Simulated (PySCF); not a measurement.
# Run report: CH$_{8}$NSi$_{2}$, geometry relaxation

The run: geometry relaxation of CH$_{8}$NSi$_{2}$, multiplicity 2. Method and program: PBE0-D3(BJ)/def2-SVP geometry optimisation, gas phase (PySCF 2.14.0).

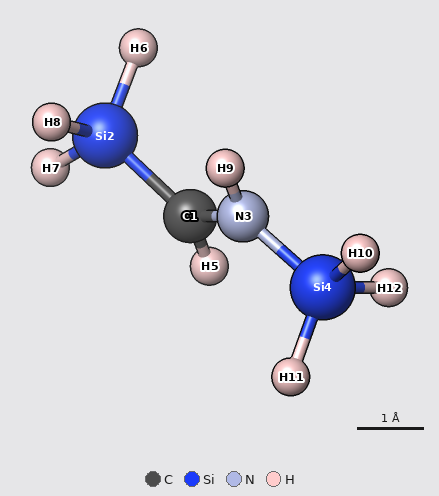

**Figure 1.** The input geometry (ball-and-stick view, seen at a tilt; atoms are numbered from 1 in the order of the input).

### Key numbers

| quantity | value |
| --- | --- |
| outcome | converged |
| total energy | −675.999885 hartree |
| ⟨S²⟩ | 0.753 |
| dipole moment | 1.33 D |
| point group | C1 |
| hardware | 1 CPU thread, shared host |
| wall time | 42 s |
| peak memory | 0.52 GiB |

### The input
```
{"job": {"xc": "PBE0", "basis": "def2-SVP", "d3": "d3bj", "grid": 2, "kind": "geom", "shake": 0.01}, "charge": 0, "multiplicity": 2}
C      0.502527    -0.519286    -0.026841
Si     2.229586    -0.018124     0.259684
N     -0.577610     0.388746    -0.004986
Si    -2.201053     0.036002    -0.258704
H      0.169142    -1.524974    -0.177151
H      2.534795     0.311054     1.668534
H      3.095435    -1.123883    -0.167446
H      2.551650     1.217543    -0.502712
H     -0.266918     1.354639     0.142617
H     -2.892074     1.314587    -0.013313
H     -2.468461    -0.465509    -1.609523
H     -2.638528    -0.998380     0.706841
```

The first line tells a small driver script what to run in PySCF; the rest is the geometry in Å.

Command:
```bash
OMP_NUM_THREADS=1 python <driver script> task.json out
```

### What the program printed
```
step   0  E = -675.99392093  max force = 0.064822
step   1  E = -675.99959503  max force = 0.009659
step   2  E = -675.99984888  max force = 0.003024
step   3  E = -675.99986332  max force = 0.001431
step   4  E = -675.99988318  max force = 0.000303
step   5  E = -675.99988527  max force = 0.000217
optimisation converged
```

### Trajectory as extended XYZ (Å, eV, eV/Å), 6 frames, from step=0 to step=5
```
12
Properties=species:S:1:pos:R:3:forces:R:3 step=0 energy=-18394.73153
C     0.5025   -0.5193   -0.0268   -1.3370   1.2848   0.0015
Si    2.2296   -0.0181    0.2597    0.0722   0.0404  -0.0658
N    -0.5776    0.3887   -0.0050    3.3333   0.4765   0.4095
Si   -2.2010    0.0360   -0.2587   -1.4472  -0.2224   0.1719
H     0.1691   -1.5250   -0.1772    0.0106  -1.0134  -0.1236
H     2.5348    0.3110    1.6685    0.0876   0.0667   0.4479
H     3.0954   -1.1239   -0.1674    0.3517  -0.3337  -0.1272
H     2.5516    1.2175   -0.5027    0.0244   0.2036  -0.1787
H    -0.2669    1.3546    0.1426   -0.4346  -0.3448  -0.1131
H    -2.8921    1.3146   -0.0133   -0.3106   0.2417  -0.0094
H    -2.4685   -0.4655   -1.6095   -0.1637  -0.1844  -0.5560
H    -2.6385   -0.9984    0.7068   -0.1868  -0.2150   0.1431
12
Properties=species:S:1:pos:R:3:forces:R:3 step=1 energy=-18394.88593
C     0.5141   -0.4764   -0.0233    0.1279  -0.4051  -0.0477
Si    2.2810   -0.0542    0.2654    0.0983   0.1422   0.0375
N    -0.5200    0.4304    0.0054    0.1049   0.2194   0.0812
Si   -2.2029    0.0713   -0.2213   -0.4967  -0.1222  -0.1317
H     0.2108   -1.5236   -0.1634   -0.0003   0.1067   0.0145
H     2.6089    0.2455    1.7049    0.0010  -0.0051  -0.0364
H     3.1584   -1.1801   -0.1774   -0.0559  -0.0060  -0.0133
H     2.6221    1.1921   -0.5039    0.0327  -0.0197   0.0330
H    -0.2644    1.4039    0.1187    0.0794   0.0806   0.0106
H    -2.9440    1.3480    0.0003    0.0422  -0.0123   0.0161
H    -2.4939   -0.4329   -1.6023    0.0276  -0.0004   0.0317
H    -2.6634   -0.9764    0.7419    0.0391   0.0219   0.0045
12
Properties=species:S:1:pos:R:3:forces:R:3 step=2 energy=-18394.89284
C     0.5131   -0.4814   -0.0256    0.0496   0.0151  -0.0051
Si    2.2813   -0.0486    0.2669    0.0203   0.0098   0.0085
N    -0.5189    0.4374    0.0057    0.0478   0.0149   0.0264
Si   -2.2107    0.0688   -0.2242   -0.1555  -0.0225  -0.0420
H     0.2058   -1.5242   -0.1672   -0.0164   0.0255   0.0050
H     2.6125    0.2396    1.7058   -0.0036   0.0015  -0.0047
H     3.1448   -1.1798   -0.1847   -0.0034  -0.0110  -0.0113
H     2.6354    1.1984   -0.4925    0.0006  -0.0046   0.0092
H    -0.2546    1.4111    0.1169    0.0210  -0.0334  -0.0071
H    -2.9490    1.3455   -0.0042    0.0061   0.0017   0.0061
H    -2.4954   -0.4455   -1.6007    0.0181  -0.0018   0.0086
H    -2.6575   -0.9738    0.7488    0.0153   0.0048   0.0065
12
Properties=species:S:1:pos:R:3:forces:R:3 step=3 energy=-18394.89323
C     0.5160   -0.4638   -0.0226   -0.0736   0.0135  -0.0209
Si    2.2903   -0.0492    0.2681   -0.0445   0.0222   0.0010
N    -0.5264    0.4455    0.0067    0.0726   0.0176   0.0168
Si   -2.2210    0.0646   -0.2264    0.0336  -0.0019   0.0037
H     0.2049   -1.5040   -0.1661    0.0205  -0.0454   0.0020
H     2.6288    0.2251    1.7072    0.0039  -0.0019   0.0063
H     3.1345   -1.1905   -0.1957   -0.0058  -0.0036  -0.0043
H     2.6598    1.1975   -0.4827    0.0037   0.0040  -0.0016
H    -0.2650    1.4201    0.1143   -0.0111  -0.0034  -0.0027
H    -2.9658    1.3381   -0.0123    0.0013   0.0013  -0.0003
H    -2.4937   -0.4609   -1.5999    0.0028  -0.0017  -0.0031
H    -2.6555   -0.9751    0.7544   -0.0035  -0.0006   0.0032
12
Properties=species:S:1:pos:R:3:forces:R:3 step=4 energy=-18394.89377
C     0.5138   -0.4713   -0.0246   -0.0047   0.0156  -0.0121
Si    2.2846   -0.0477    0.2676   -0.0036  -0.0114   0.0011
N    -0.5222    0.4434    0.0075   -0.0064  -0.0100   0.0069
Si   -2.2171    0.0662   -0.2252    0.0104   0.0052   0.0012
H     0.2042   -1.5128   -0.1677    0.0043  -0.0073   0.0044
H     2.6213    0.2268    1.7074    0.0020  -0.0007   0.0016
H     3.1341   -1.1850   -0.1973    0.0019   0.0019  -0.0011
H     2.6484    1.2014   -0.4823   -0.0016   0.0030   0.0001
H    -0.2572    1.4167    0.1142   -0.0010   0.0053  -0.0015
H    -2.9591    1.3416   -0.0126   -0.0009  -0.0009  -0.0008
H    -2.4896   -0.4601   -1.5986    0.0016  -0.0020  -0.0008
H    -2.6543   -0.9718    0.7566   -0.0019   0.0013   0.0011
12
Properties=species:S:1:pos:R:3:forces:R:3 step=5 energy=-18394.89383
C     0.5134   -0.4705   -0.0248    0.0002   0.0062  -0.0112
Si    2.2844   -0.0483    0.2673    0.0000  -0.0024   0.0019
N    -0.5224    0.4442    0.0083   -0.0034  -0.0056   0.0060
Si   -2.2167    0.0661   -0.2246    0.0017   0.0025  -0.0017
H     0.2044   -1.5122   -0.1679    0.0003   0.0000   0.0049
H     2.6225    0.2232    1.7076    0.0014  -0.0018   0.0000
H     3.1339   -1.1842   -0.2008    0.0006   0.0012  -0.0012
H     2.6473    1.2028   -0.4799   -0.0011   0.0013   0.0011
H    -0.2578    1.4180    0.1137    0.0011  -0.0008  -0.0008
H    -2.9597    1.3416   -0.0155   -0.0006  -0.0001  -0.0005
H    -2.4874   -0.4632   -1.5973    0.0010  -0.0017   0.0005
H    -2.6549   -0.9699    0.7588   -0.0013   0.0013   0.0010
```

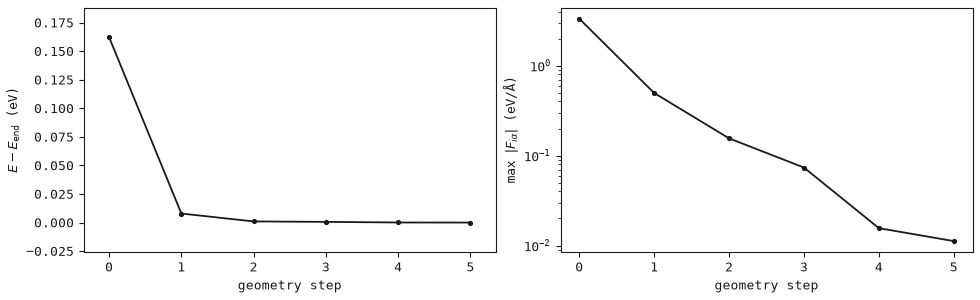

**Figure 2.** Progress of the relaxation, step by step (steps are counted from 0).

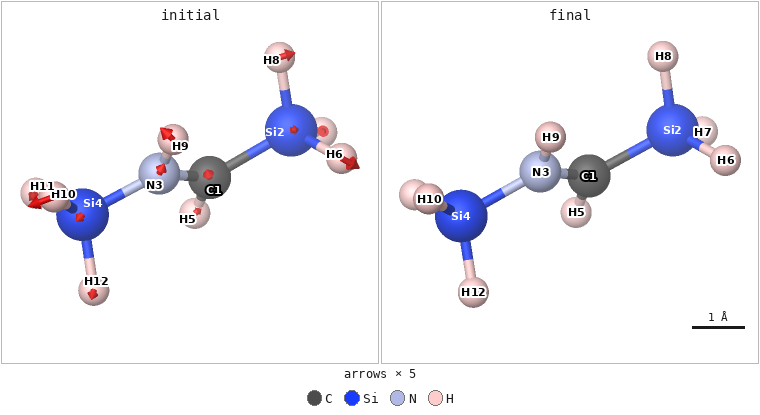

**Figure 3.** Before (left) and after (right) the relaxation, at one scale (ball-and-stick view, seen at an oblique angle). The red arrows give the displacements, magnified 5 times. The atom that moves furthest after the best rigid fit is H10 (0.11 Å). By element the largest moves are H 0.11 Å, N 0.05 Å, C 0.05 Å, Si 0.04 Å. Distances before and after: N3–Si4 1.681 → 1.752 Å, Si4–H11 1.466 → 1.496 Å, C1–N3 1.411 → 1.382 Å, C1–H5 1.070 → 1.096 Å. Among the angles that change: Si2–C1–H5 125.2° → 120.6°, C1–N3–H9 112.1° → 116.2°, N3–C1–H5 111.6° → 114.9°. The energy falls by 0.162 eV in 5 geometry steps. The largest force component goes from 3.3 to 0.011 eV/Å. (Atoms are counted from 1 in the order of the input.)

Hardware used: one thread of Arm Neoverse V1. The machine was shared with other jobs.
